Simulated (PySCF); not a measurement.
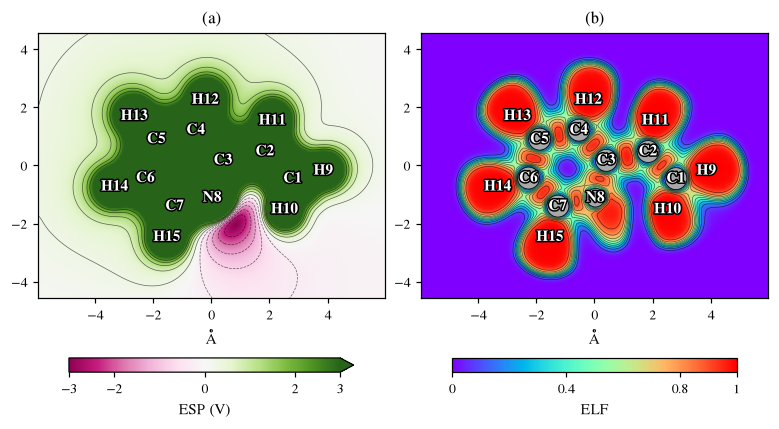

Figure. C7H7N (SMILES C=Cc1ccccn1). (a) electrostatic potential; (b) electron localisation function on the molecular plane. Grey discs cover the atomic cores in the ELF map.

Geometry: PBE0-D3(BJ)/def2-SVP.

These are results of PySCF, wB97X-D/pcSseg-1, SCF density, in a chloroform solvent model, non-relativistic, not measurements.

```json
{"atom": "C", "x (Å)": "-2.7975", "y (Å)": "0.4663", "z (Å)": "0.1337"}
{"atom": "C", "x (Å)": "-1.8609", "y (Å)": "-0.4115", "z (Å)": "-0.2393"}
{"atom": "C", "x (Å)": "-0.4165", "y (Å)": "-0.1437", "z (Å)": "-0.1711"}
{"atom": "C", "x (Å)": "0.5022", "y (Å)": "-1.1223", "z (Å)": "-0.5797"}
{"atom": "C", "x (Å)": "1.8638", "y (Å)": "-0.8488", "z (Å)": "-0.5028"}
{"atom": "C", "x (Å)": "2.2711", "y (Å)": "0.3916", "z (Å)": "-0.0213"}
{"atom": "C", "x (Å)": "1.2821", "y (Å)": "1.3013", "z (Å)": "0.3608"}
{"atom": "N", "x (Å)": "-0.0158", "y (Å)": "1.0486", "z (Å)": "0.2901"}
{"atom": "H", "x (Å)": "-3.8610", "y (Å)": "0.2252", "z (Å)": "0.0693"}
{"atom": "H", "x (Å)": "-2.5019", "y (Å)": "1.4499", "z (Å)": "0.5100"}
{"atom": "H", "x (Å)": "-2.1483", "y (Å)": "-1.3983", "z (Å)": "-0.6168"}
{"atom": "H", "x (Å)": "0.1429", "y (Å)": "-2.0846", "z (Å)": "-0.9517"}
{"atom": "H", "x (Å)": "2.5976", "y (Å)": "-1.5958", "z (Å)": "-0.8150"}
{"atom": "H", "x (Å)": "3.3275", "y (Å)": "0.6547", "z (Å)": "0.0596"}
{"atom": "H", "x (Å)": "1.5652", "y (Å)": "2.2886", "z (Å)": "0.7455"}
```

> Read the bonding off the picture.

Atoms in the plane: C, N and H. C–N (1.32 Å): the ELF peaks at about 0.90 between the atoms: localised, covalent bonding. C–C (1.34 Å): the ELF peaks at about 0.95 between the atoms; a multiple bond. C–H (1.09 Å): the ELF climbs to about 1 towards the hydrogen, as it does in any bond to H (an ordinary covalent bond to hydrogen). C–C (1.39 Å): the ELF peaks at about 0.95 between the atoms (localised, covalent bonding). C–C (1.47 Å): the ELF peaks at about 0.95 between the atoms, as expected for localised, covalent bonding. The ELF also peaks beside N8, away from the bonds: lone-pair regions. Outside the dense part of the molecule the potential is most negative (−3.0 V) near N8.

The wB97X-D/pcSseg-1 NMR shielding run behind this (15 atoms in its input) took 30 s on one thread of Arm Neoverse V1, with a peak memory of 1 GiB. The host was shared, so the time is rough.
